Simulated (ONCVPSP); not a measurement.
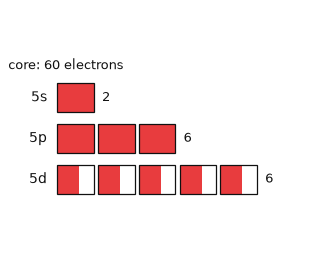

The valence shells of the reference configuration: a box for each of the 2l + 1 orbitals, shaded by the share of the shell that is filled, with the electron count at the right.

Os: pseudopotential generation

Osmium (Os, Z = 76), core [Kr] 4d10 4f14, reference valence 5s2 5p6 5d6 (an ion of charge +2), valence charge 16. Computed at this level: ONCV potential, Wu-Cohen, scalar-relativistic, made with ONCVPSP 4.0.1.

### Key numbers

- outcome: generated, with a ghost state
- cutoffs needed: 131 Ha and 153 Ha (the cutoffs at which the residual kinetic energy of the hardest occupied pseudo-wave falls to 1 and 0.1 mHa per electron)
- ghost test: GHOST(-) flagged for s at -186.9 eV; GHOST(+) flagged for p at 234.6 eV, d at 83.9 eV (flags above 300 eV left out)
- largest excitation error: +71 meV (all-electron minus pseudo) for 5s2 5p6 5d5, out of 4 test configurations
- rms error of d²Exc/dni dnj: 9.24 mHa without and 1.59 mHa with the model core
- range over which the phases arctan(r R′/R) at the test radius agree within 0.05 rad (a looser test near the poles than one of phase shifts): s: over the whole range computed; p: over the whole range computed; d: up to about 0.2 Ha; f: not judged, local potential alone
- hardware: 1 CPU thread, shared host
- wall time: 6.2 s

### Remarks

The potential has a bound ghost state, so it can't be used as it stands. Warnings of the program, in the generation or the tests: wellstate: negative energy specified for n= 6 l= 0; wellstate: negative energy specified for n= 6 l= 1.

### Input file
```
# ATOM AND REFERENCE CONFIGURATION
# atsym  z   nc   nv     iexc    psfile
  Os 76.00   10    3  -118130      upf
#
#   n    l    f
    1    0    2.00
    2    0    2.00
    2    1    6.00
    3    0    2.00
    3    1    6.00
    3    2   10.00
    4    0    2.00
    4    1    6.00
    4    2   10.00
    4    3   14.00
    5    0    2.00
    5    1    6.00
    5    2    6.00
#
# PSEUDOPOTENTIAL AND OPTIMIZATION
# lmax
    2
#
#   l,   rc,      ep,       ncon, nbas, qcut
    0    1.10    0.00    4    8    6.30
    1    1.35    0.00    4    9    5.00
    2    2.60    0.00    3    8    4.70
#
# LOCAL POTENTIAL
# lloc, lpopt,  rc(5),   dvloc0
    4    5    0.70    0.00
#
# VANDERBILT-KLEINMAN-BYLANDER PROJECTORs
# l, nproj, debl
    0    3    2.40
    1    3    1.70
    2    2    3.00
#
# MODEL CORE CHARGE
# icmod, fcfact, rcfact
    3    4.25    1.45
#
# LOG DERIVATIVE ANALYSIS
# epsh1, epsh2, depsh
   -5.00    5.00    0.04
#
# OUTPUT GRID
# rlmax, drl
    6.00    0.01
#
# TEST CONFIGURATIONS
# ncnf
    4
# nvcnf
#   n    l    f
    4
    5    0    2.00
    5    1    6.00
    5    2    6.00
    6    0    2.00
#
    4
    5    0    2.00
    5    1    6.00
    5    2    6.00
    6    0    1.00
#
    3
    5    0    2.00
    5    1    6.00
    5    2    5.00
#
    4
    5    0    2.00
    5    1    6.00
    5    2    6.00
    6    1    1.00
#
```

Command:
```bash
oncvpsp.x < Os.dat > Os.out
```

### Log (extracts)
```
ONCVPSP  (Optimized Norm-Conservinng Vanderbilt PSeudopotential)
scalar-relativistic version 4.0.1

#   n    l    f        energy (Ha)
    1    0    2.00    -2.7154736E+03
    2    0    2.00    -4.7343460E+02
    2    1    6.00    -4.1232933E+02
    3    0    2.00    -1.1065350E+02
    3    1    6.00    -9.2714198E+01
    3    2   10.00    -7.2671736E+01
    4    0    2.00    -2.3842973E+01
    4    1    6.00    -1.7959204E+01
    4    2   10.00    -1.0655814E+01
    4    3   14.00    -2.5418796E+00
    5    0    2.00    -3.9970056E+00
    5    1    6.00    -2.5011849E+00
    5    2    6.00    -8.4383464E-01

Reference configufation results
  iterations    23
  all-electron total energy (Ha)   -1.72516912D+04

Begin loop to  construct optimized pseudo wave functions
and semi-local pseudopoentials for all angular momenta

WARNING wellstate: negative energy specified for n= 6 l=  0
WARNING scattering state with energy  0.25000000
WARNING will be used for the first projector

   Wellstate for l =  0  n =  7
     eigenvalue =   0.2500
     asymptotic potential =   0.7500
     half-point radius =  3.4587

   Wellstate for l =  0  n =  8
     eigenvalue =   2.6500
     asymptotic potential =   3.1500
     half-point radius =  2.9616

Calculating optimized projector #   1

 for l=   0

    Fraction of norm inside rc  0.648447
    Optimizing pswf for qcut=   6.30 a_B^-1,  ecut=  19.86 Ha
    Residual kinetic energy error=  2.70D-02 Ha

    Energy error per electron        Cutoff
         Ha          eV             Ha
         0.01000     0.27211       38.02
         0.00100     0.02721      130.75
         0.00010     0.00272      153.01
         0.00001     0.00027      209.35

Calculating optimized projector #   2

 for l=   0

    Fraction of norm inside rc  0.025268
    Optimizing pswf for qcut=   6.30 a_B^-1,  ecut=  19.86 Ha
    Residual kinetic energy error=  4.92D-03 Ha

    Energy error per electron        Cutoff
         Ha          eV             Ha
         0.01000     0.27211       17.43
         0.00100     0.02721       37.10
         0.00010     0.00272       84.77
         0.00001     0.00027      178.81

Calculating optimized projector #   3

 for l=   0

    Fraction of norm inside rc  0.021640
    Optimizing pswf for qcut=   6.30 a_B^-1,  ecut=  19.86 Ha
    Residual kinetic energy error=  9.66D-03 Ha

    Energy error per electron        Cutoff
         Ha          eV             Ha
         0.01000     0.27211       19.69
         0.00100     0.02721       43.73
         0.00010     0.00272      114.88
         0.00001     0.00027      206.10

WARNING wellstate: negative energy specified for n= 6 l=  1
WARNING scattering state with energy  0.25000000
WARNING will be used for the first projector

   Wellstate for l =  1  n =  7
     eigenvalue =   0.2500
     asymptotic potential =   0.7500
     half-point radius =  4.6058

   Wellstate for l =  1  n =  7
     eigenvalue =   1.9500
     asymptotic potential =   2.4500
     half-point radius =  2.5200

Calculating optimized projector #   1

 for l=   1

    Fraction of norm inside rc  0.712324
    Optimizing pswf for qcut=   4.99 a_B^-1,  ecut=  12.44 Ha
    Residual kinetic energy error=  6.06D-03 Ha

    Energy error per electron        Cutoff
         Ha          eV             Ha
         0.01000     0.27211        9.94
         0.00100     0.02721      100.85
         0.00010     0.00272      151.02
         0.00001     0.00027      197.08

Calculating optimized projector #   2

 for l=   1

    Fraction of norm inside rc  0.033425
    Optimizing pswf for qcut=   4.99 a_B^-1,  ecut=  12.44 Ha
    Residual kinetic energy error=  1.17D-03 Ha

    Energy error per electron        Cutoff
         Ha          eV             Ha
         0.01000     0.27211        8.01
         0.00100     0.02721       15.94
         0.00010     0.00272       43.52
         0.00001     0.00027      109.67

Calculating optimized projector #   3

 for l=   1

    Fraction of norm inside rc  0.035974
    Optimizing pswf for qcut=   4.99 a_B^-1,  ecut=  12.44 Ha
    Residual kinetic energy error=  2.97D-03 Ha

    Energy error per electron        Cutoff
         Ha          eV             Ha
         0.01000     0.27211        9.57
         0.00100     0.02721       20.92
         0.00010     0.00272       60.69
         0.00001     0.00027      136.31

   Wellstate for l =  2  n =  8
     eigenvalue =   2.1562
     asymptotic potential =   2.6562
     half-point radius =  4.4734

Calculating optimized projector #   1

 for l=   2

    Fraction of norm inside rc  0.900029
    Optimizing pswf for qcut=   4.70 a_B^-1,  ecut=  11.05 Ha
    Residual kinetic energy error=  1.34D-04 Ha

    Energy error per electron        Cutoff
         Ha          eV             Ha
         0.01000     0.27211        8.02
         0.00100     0.02721        9.61
         0.00010     0.00272       12.44
         0.00001     0.00027       45.89

Calculating optimized projector #   2

 for l=   2

    Fraction of norm inside rc  0.152593
    Optimizing pswf for qcut=   4.70 a_B^-1,  ecut=  11.05 Ha
    Residual kinetic energy error=  3.15D-03 Ha

    Energy error per electron        Cutoff
         Ha          eV             Ha
         0.01000     0.27211        9.80
         0.00100     0.02721       16.62
         0.00010     0.00272       48.67
         0.00001     0.00027       90.56

Construct Vanderbilt / Kleinmman-Bylander projectors

B matrix Hermiticity error, ll=   0
   1   2   -5.9666E-04
   1   3    9.6244E-04
   2   3    9.3332E-05

  Orthonormal projector coefficients  9.4185E+01  3.0936E+01  5.3187E+00

B matrix Hermiticity error, ll=   1
   1   2   -3.2319E-04
   1   3   -5.9181E-04
   2   3   -6.9532E-05

  Orthonormal projector coefficients  6.7877E+01  2.1305E+01  3.5800E+00

B matrix Hermiticity error, ll=   2
   1   2    2.1241E-04

  Orthonormal projector coefficients  1.1816E+01 -1.0716E+00

Model core correction analysis
  based on d2Exc/dn_idn_j

d2excae - all-electron derivatives

   -2.783134D-02   -2.432090D-02   -1.273849D-02
   -2.432092D-02   -2.416120D-02   -1.624166D-02
   -1.273852D-02   -1.624158D-02   -2.028583D-02

d2excps - pseudofunction derivatives with no core correction

   -4.679548D-02   -3.721029D-02   -1.326035D-02
   -3.721141D-02   -3.253027D-02   -1.653954D-02
   -1.326083D-02   -1.653950D-02   -2.281690D-02

rms 2nd derivative error    9.244278E-03

rmatch, rhocmatch    0.8895   12.2487

Teter function model core charge with specified parameters

d2excps - pseudofunction derivatives with core correction

   -2.980197D-02   -2.483154D-02   -1.071491D-02
   -2.483169D-02   -2.328691D-02   -1.441096D-02
   -1.071491D-02   -1.441078D-02   -2.196103D-02

rms 2nd derivative error    1.594050E-03

Pseudoatom total energy  -89.709021

Diagnostic tests using Vanderbilt-Kleinman-Bylander pseudopotentials
  1 or more projectors used as specified by nproj input data

   l    rcore       rmatch      e in        delta e   norm test  slope test

   0   1.1033051   1.1368039  -3.9970056  -0.0000477   1.0002509   1.0002991
   0   1.1033051   1.1368039   0.2500000   0.0000223   1.0007284   1.0007284
   0   1.1033051   1.1368039   2.6500000   0.0000955   1.0008881   1.0008881

   1   1.3521566   1.3932110  -2.5011849  -0.0000193   1.0001934   1.0002216
   1   1.3521566   1.3932110   0.2500000   0.0000102   1.0005168   1.0005168
   1   1.3521566   1.3932110   1.9500000   0.0000669   1.0006146   1.0006146

   2   2.6109879   2.6902632  -0.8438346  -0.0000529   0.9999508   0.9998868
   2   2.6109879   2.6902632   2.1561654  -0.0001573   1.0000381   1.0000381

 Testing for bound ghosts
   n   l    E NL Schr. Eq   E Basis Diag.   E Cutoff

       0                       -6.869416    286.23  WARNING - GHOST(-)
   1   0       -3.997053       -3.996877    286.23

   2   1       -2.501204       -2.501085    273.55

   3   2       -0.843887       -0.843809     50.74

 Testing for highly-localized positive-energy ghosts
       l    <radius>/rc     E Basis Diag.   E Cutoff

       0        0.736172      139.262410    286.23  WARNING - GHOST(+)

       0        0.491128      242.573551    286.23  WARNING - GHOST(+)

       1        0.244944        8.621040    273.55  WARNING - GHOST(+)

       1        0.669063      136.358809    273.55  WARNING - GHOST(+)

       2        0.218772        3.083325     50.74  WARNING - GHOST(+)

Test configuration 0

   n   l     f        eae           eps        diff
   1   0  2.0000-2715.47362347
   2   0  2.0000 -473.43459903
   2   1  6.0000 -412.32933473
   3   0  2.0000 -110.65349528
   3   1  6.0000  -92.71419766
   3   2 10.0000  -72.67173600
   4   0  2.0000  -23.84297350
   4   1  6.0000  -17.95920363
   4   2 10.0000  -10.65581445
   4   3 14.0000   -2.54187961
   5   0  2.0000   -3.99700558   -3.99705327   -4.77D-05
   5   1  6.0000   -2.50118492   -2.50120417   -1.93D-05
   5   2  6.0000   -0.84383464   -0.84388749   -5.29D-05

    Total energies and differences
      AE_ref= -1.72516912D+04  AE_tst= -1.72516912D+04  dif=  0.00D+00
      PS_ref= -8.97090211D+01  PS_tst= -8.97090211D+01  dif= -2.84D-14
      PSP excitation error=  2.84D-14

Test configuration 1

   n   l     f        eae           eps        diff
   1   0  2.0000-2714.83823913
   2   0  2.0000 -472.80453456
   2   1  6.0000 -411.69911737
   3   0  2.0000 -110.02286781
   3   1  6.0000  -92.08356227
   3   2 10.0000  -72.04147060
   4   0  2.0000  -23.21200916
   4   1  6.0000  -17.32831682
   4   2 10.0000  -10.02518844
   4   3 14.0000   -1.91138297
   5   0  2.0000   -3.36604754   -3.36058902    5.46D-03
   5   1  6.0000   -1.86885010   -1.86481015    4.04D-03
   5   2  6.0000   -0.23078050   -0.22960254    1.18D-03
   6   0  2.0000   -0.22784249   -0.22838367   -5.41D-04

    Total energies and differences
      AE_ref= -1.72516912D+04  AE_tst= -1.72526684D+04  dif= -9.77D-01
      PS_ref= -8.97090211D+01  PS_tst= -9.06868949D+01  dif= -9.78D-01
      PSP excitation error=  6.99D-04

Test configuration 2

   n   l     f        eae           eps        diff
   1   0  2.0000-2715.13613852
   2   0  2.0000 -473.10018757
   2   1  6.0000 -411.99483130
   3   0  2.0000 -110.31888828
   3   1  6.0000  -92.37958586
   3   2 10.0000  -72.33731853
   4   0  2.0000  -23.50823094
   4   1  6.0000  -17.62450913
   4   2 10.0000  -10.32127553
   4   3 14.0000   -2.20746720
   5   0  2.0000   -3.66269281   -3.65943404    3.26D-03
   5   1  6.0000   -2.16651591   -2.16403347    2.48D-03
   5   2  6.0000   -0.52140600   -0.52070830    6.98D-04
   6   0  1.0000   -0.48528757   -0.48545007   -1.62D-04

    Total energies and differences
      AE_ref= -1.72516912D+04  AE_tst= -1.72523141D+04  dif= -6.23D-01
      PS_ref= -8.97090211D+01  PS_tst= -9.03321310D+01  dif= -6.23D-01
      PSP excitation error=  2.09D-04

Test configuration 3

   n   l     f        eae           eps        diff
   1   0  2.0000-2715.98115015
   2   0  2.0000 -473.94392443
   2   1  6.0000 -412.83866897
   3   0  2.0000 -111.16022468
   3   1  6.0000  -93.22092916
   3   2 10.0000  -73.17895279
   4   0  2.0000  -24.34865025
   4   1  6.0000  -18.46486659
   4   2 10.0000  -11.16148940
   4   3 14.0000   -3.04656525
   5   0  2.0000   -4.49401102   -4.48768064    6.33D-03
   5   1  6.0000   -2.98842936   -2.98360174    4.83D-03
   5   2  5.0000   -1.28714562   -1.28055677    6.59D-03

    Total energies and differences
      AE_ref= -1.72516912D+04  AE_tst= -1.72506297D+04  dif=  1.06D+00
      PS_ref= -8.97090211D+01  PS_tst= -8.86500736D+01  dif=  1.06D+00
      PSP excitation error=  2.61D-03

Test configuration 4

   n   l     f        eae           eps        diff
   1   0  2.0000-2715.19551395
   2   0  2.0000 -473.15854601
   2   1  6.0000 -412.05314059
   3   0  2.0000 -110.37761764
   3   1  6.0000  -92.43830484
   3   2 10.0000  -72.39595471
   4   0  2.0000  -23.56714546
   4   1  6.0000  -17.68339606
   4   2 10.0000  -10.38009046
   4   3 14.0000   -2.26624753
   5   0  2.0000   -3.72156568   -3.71947582    2.09D-03
   5   1  6.0000   -2.22519494   -2.22362361    1.57D-03
   5   2  6.0000   -0.57366398   -0.57304631    6.18D-04
   6   1  1.0000   -0.28947017   -0.28957400   -1.04D-04

    Total energies and differences
      AE_ref= -1.72516912D+04  AE_tst= -1.72520841D+04  dif= -3.93D-01
      PS_ref= -8.97090211D+01  PS_tst= -9.01020374D+01  dif= -3.93D-01
      PSP excitation error=  1.99D-04
```

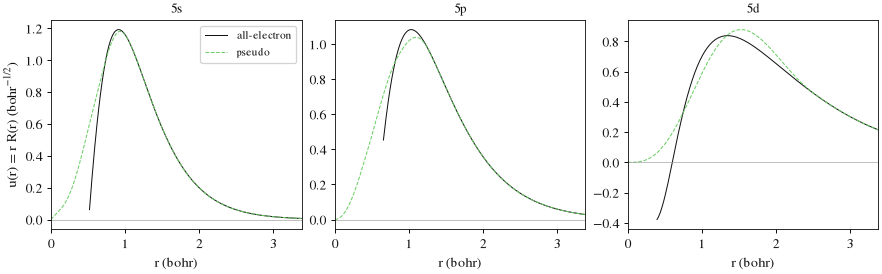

Partial waves u(r) = r R(r), all-electron (solid) and pseudo (dashed). The innermost oscillations of some all-electron curves aren't drawn. Reference configuration 5s2 5p6 5d6.

- Matching radii: 5s at 1.10 bohr; 5p at 1.35 bohr; 5d at 2.60 bohr. The curves merge smoothly, so the plot gives these only roughly.
- Nodes of the pseudo-waves: 5s has no node; 5p has no node; 5d has no node.
- Cutoffs needed: 131 Ha (loose) and 153 Ha (tight), as the cutoffs at which the residual kinetic energy of the hardest occupied pseudo-wave falls to 1 and 0.1 mHa per electron. The potential isn't sound: its ghost test gives GHOST(-) flagged for s at -186.9 eV; GHOST(+) flagged for p at 234.6 eV, d at 83.9 eV (flags above 300 eV left out).

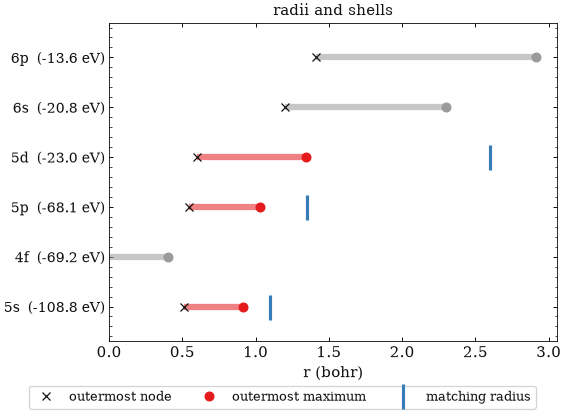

Outer shells of the all-electron reference atom: each bar runs from the outermost node (or the nucleus) to the outermost maximum of u(r); the tick is the radius chosen for the pseudo-wave. Shells without a tick have no pseudo-wave of their own. Levels, nodes and maxima are from ld1.x, scalar-relativistic.

- Radii against the shells: 5s: 1.10 bohr, outside the maximum; 5p: 1.35 bohr, outside the maximum; 5d: 2.60 bohr, outside the maximum.

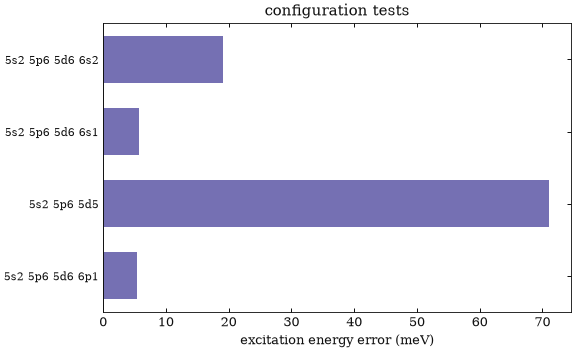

Errors, all-electron minus pseudo, of the energies of valence configurations relative to the unpolarised reference 5s2 5p6 5d6.

- Worst configuration: 5s2 5p6 5d5 (charge +3): the error is +71 meV on an all-electron energy of +28.89 eV relative to the reference, or 0.25 %.
- Errors in meV: 5s2 5p6 5d6 6s2: +19; 5s2 5p6 5d6 6s1: +5.7; 5s2 5p6 5d5: +71; 5s2 5p6 5d6 6p1: +5.4.

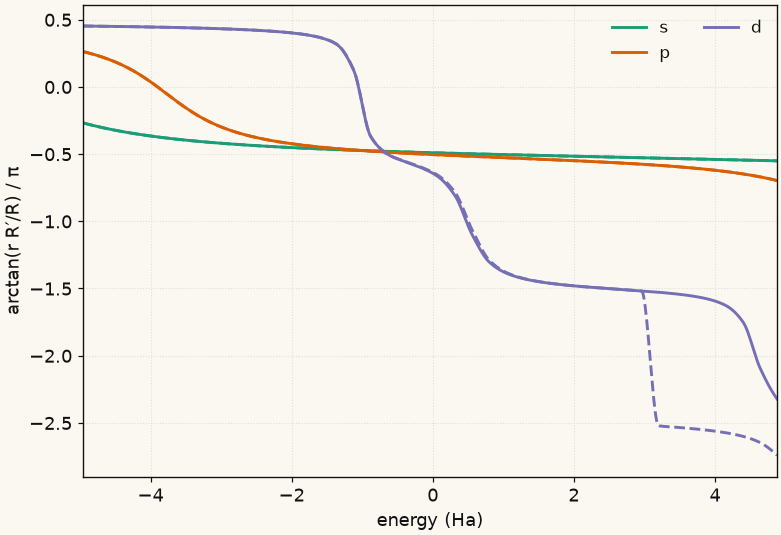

Unwrapped phase arctan(r R′/R) in units of π against energy, all-electron (solid) and pseudo (dashed); the pseudo phase is matched to the all-electron one at the reference energy. Here R(r) is the radial function. A near-vertical step is a level narrower than the spacing of the points behind the curves. Not drawn: f: not judged.

- Range over which the phases agree within 0.05 rad: s: over the whole range drawn; p: over the whole range drawn; d: up to about 0.2 Ha.
- Ghost states: Going away from the reference energies, the phases part by more than π/2 in: d at about 3.1 Ha (above its reference energy, pseudo phase lower, at the flagged ghost). Such a step is either a state that only one of the two atoms has or an ordinary level shifted in energy. The separate test gives: GHOST(-) flagged for s at -186.9 eV; GHOST(+) flagged for p at 234.6 eV, d at 83.9 eV (flags above 300 eV left out). The bound ghosts lie below the range of the plot.

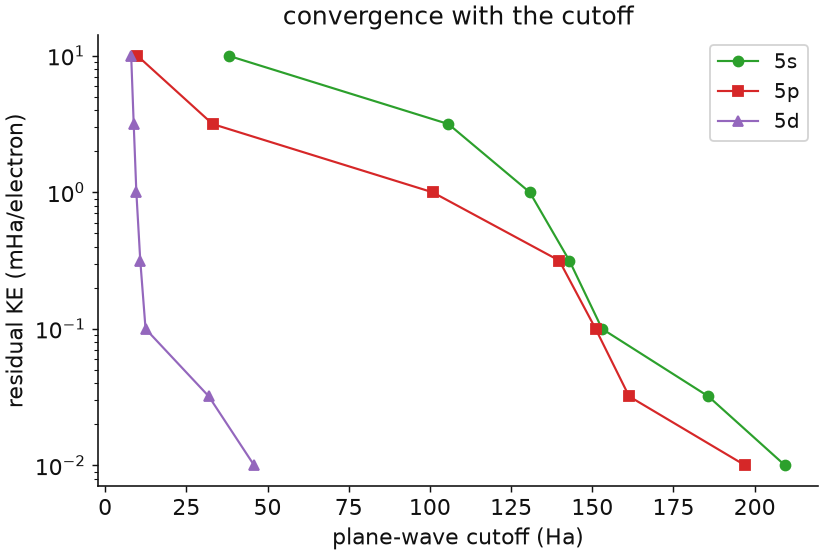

Residual kinetic energy of the pseudo-waves (the first of each channel, and further valence shells) beyond the plane-wave cutoff, as the generator prints it.

- Cutoffs for the occupied states: 131 Ha for 1 mHa and 153 Ha for 0.1 mHa per electron. The first is set by 5s.
- Cutoffs for 1 mHa per electron: 5s: 131 Ha; 5p: 101 Ha; 5d: 9.6 Ha.
- Hardest wave at 1 mHa per electron: 5s, with rc = 1.10 bohr and qcut = 6.3 1/bohr. The optimisation minimises, but can't always remove, the kinetic energy above qcut²/2 = 19.8 Ha, and a larger rc would as a rule soften the wave at some cost in transferability.
